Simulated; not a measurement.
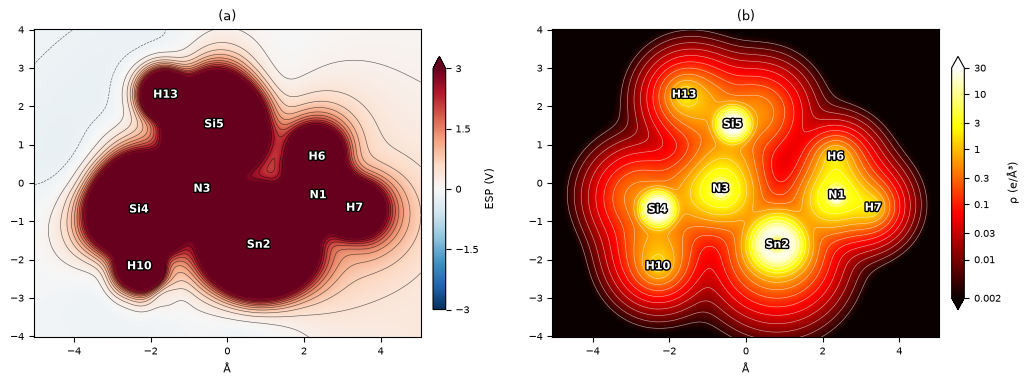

Figure. H8N2Si2Sn (SMILES [NH2][Sn][N]([SiH3])[SiH3]). (a) electrostatic potential; (b) electron density on the plane of atoms N1, Sn2 and N3.

Geometry: PBE0-D4/def2-TZVP; core potentials replace the inner electrons of Sn.

These are results of an electronic-structure code, RKS PBE0-D4/def2-TZVPP, not measurements.

```yaml
atoms:
  - { symbol: N, position_ang: [-1.0223, 1.8896, -1.6162] }
  - { symbol: Sn, position_ang: [0.3322, 2.0714, -0.1354] }
  - { symbol: N, position_ang: [0.3385, 0.0547, 0.3813] }
  - { symbol: Si, position_ang: [1.2893, -0.4130, 1.7439] }
  - { symbol: Si, position_ang: [-0.5074, -1.1614, -0.5039] }
  - { symbol: H, position_ang: [-1.5578, 1.0735, -1.8725] }
  - { symbol: H, position_ang: [-1.3001, 2.6870, -2.1674] }
  - { symbol: H, position_ang: [2.3438, -1.4037, 1.3883] }
  - { symbol: H, position_ang: [0.4667, -1.0101, 2.8328] }
  - { symbol: H, position_ang: [1.9553, 0.8103, 2.2784] }
  - { symbol: H, position_ang: [0.0325, -1.3315, -1.8815] }
  - { symbol: H, position_ang: [-1.9564, -0.8363, -0.6414] }
  - { symbol: H, position_ang: [-0.3939, -2.4654, 0.2083] }
```

Read the bonding off the picture.

Answer.
- Atoms in the plane: N, Sn, Si and H.
- Si–N (1.73 Å): ρ is about 1.1 e/Å³ halfway.
- Sn–N (2.01 Å): ρ is about 0.79 e/Å³ halfway.
- N–H (1.01 Å): ρ at the midpoint is about 2.9 e/Å³.
- Sn–N (2.08 Å): ρ at the midpoint is about 0.68 e/Å³.
- Si–H (1.49 Å): ρ at the midpoint is about 0.81 e/Å³.
- The potential has no marked negative region in this plane.

Cost: the PBE0-D4/def2-TZVPP single point behind this (13 atoms in its input) needed 3.2 s (wall time) on 4 threads of Intel Xeon 6975P-C. Command: `dft run in.yaml --threads 4 --pin off --events-out ev --progress --plain --max-ram 11315MiB`. The host was shared with other jobs. The program was a development build.
